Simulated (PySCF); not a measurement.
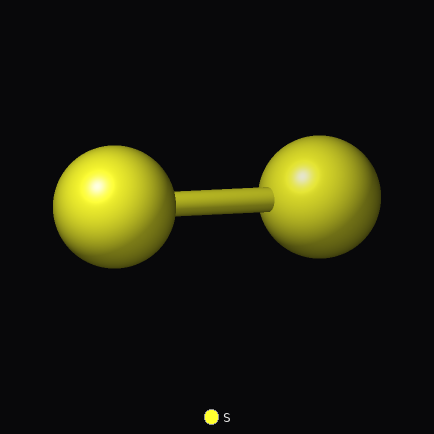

Simulated data, not a measurement (program: PySCF).

Every bond is drawn as one stick, whatever its order.

Geometry: a fixed input geometry, not necessarily a minimum.

### What is the molecular formula?

S2, 2 atoms: 2 sulfur.

### How many bonds of each kind are drawn?

1 S–S. Sticks follow a distance rule.

The singlet of S2 was imposed, and no run here tests it against higher spins, which may well lie lower.
